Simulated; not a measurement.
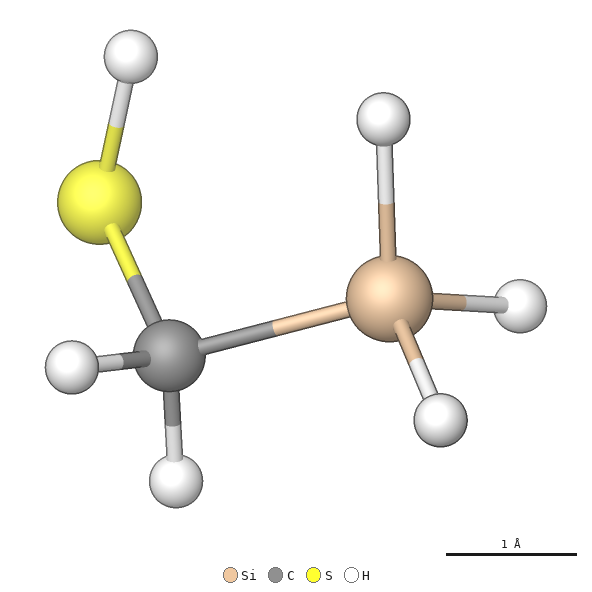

The structure as it stands in the input.

The calculation was set up as follows.

```yaml
crystal:
  periodic: [false, false, false]
  atoms:
    - {symbol: Si, position_ang: [-0.839748, 0.228511, -0.626421]}
    - {symbol: C, position_ang: [0.918364, -0.079653, -0.043612]}
    - {symbol: S, position_ang: [0.946827, -1.021893, 1.505125]}
    - {symbol: H, position_ang: [-1.512076, -1.065044, -0.902985]}
    - {symbol: H, position_ang: [-0.846529, 1.064995, -1.858806]}
    - {symbol: H, position_ang: [-1.580470, 0.948520, 0.444017]}
    - {symbol: H, position_ang: [1.436903, -0.706787, -0.773284]}
    - {symbol: H, position_ang: [1.491238, 0.844787, 0.054428]}
    - {symbol: H, position_ang: [0.073990, -0.259736, 2.184437]}
basis:
  gaussian: {orbitals: def2-SVP}
hamiltonian: {xc: {name: r2SCAN}}
md: {timestep: 1 fs, n_steps: 30, ensemble: nvt_nose_hoover, temperature: 500, initial_velocities: maxwell_boltzmann, seed: 168}
```

Command:

```sh
dft run in.yaml --threads 2 --pin off --events-out ev --progress --plain --max-ram 4352MiB
```

Output (its end):

```
mean field -19838.54753717 eV, -729.0531749404 hartree, gradient 1.2e-5 eV, S^2 0.000000; 1 other end points of the search recorded, 0 dependent functions left out
the calculation of the forces begins
reference -19838.54754631 eV, -729.0531752765 hartree; 21, 21 occupied and 59, 59 virtual orbitals, 907 factors
md step    30: t =    30.00 fs  T =   350.8 K  F+E_penalty+E_count = -19838.54753717 eV  E_kin = 0.317412 eV  conserved = -19838.24050192 eV  (28 SCF iters)
Total energy: -19838.54754631 eV, -729.0531752765 hartree
Atom 0 at    -0.843780     0.250657    -0.662543 Å, force    -1.172461    -0.232183     0.362504 eV/Å
Atom 1 at     0.865904    -0.115603    -0.064205 Å, force     1.479494     0.071703    -0.344486 eV/Å
Atom 2 at     0.961835    -1.034831     1.546656 Å, force    -0.127096     0.240144    -0.393140 eV/Å
Atom 3 at    -1.365967    -1.015900    -1.223803 Å, force    -0.234350    -0.177900    -0.071644 eV/Å
Atom 4 at    -1.046708     1.307759    -1.681667 Å, force     0.377936     0.196900    -0.253715 eV/Å
Atom 5 at    -1.682284     0.672959     0.501505 Å, force    -0.013614    -0.030580     0.015524 eV/Å
Atom 6 at     1.405838    -0.700132    -0.865914 Å, force    -0.385308     0.054251     0.822554 eV/Å
Atom 7 at     1.480564     0.796092     0.007683 Å, force     0.020660     0.091493     0.161631 eV/Å
Atom 8 at     0.531719    -0.011226     2.340877 Å, force     0.054740    -0.213828    -0.299228 eV/Å
Dipole moment:     0.115277     0.265247    -0.090452 e Å
```

The run converged.

The calculation behind this (9 atoms in its input) needed 71 s (wall time) on 2 threads of Arm Neoverse V1. The host was shared, so the time is rough. The program was a development build.
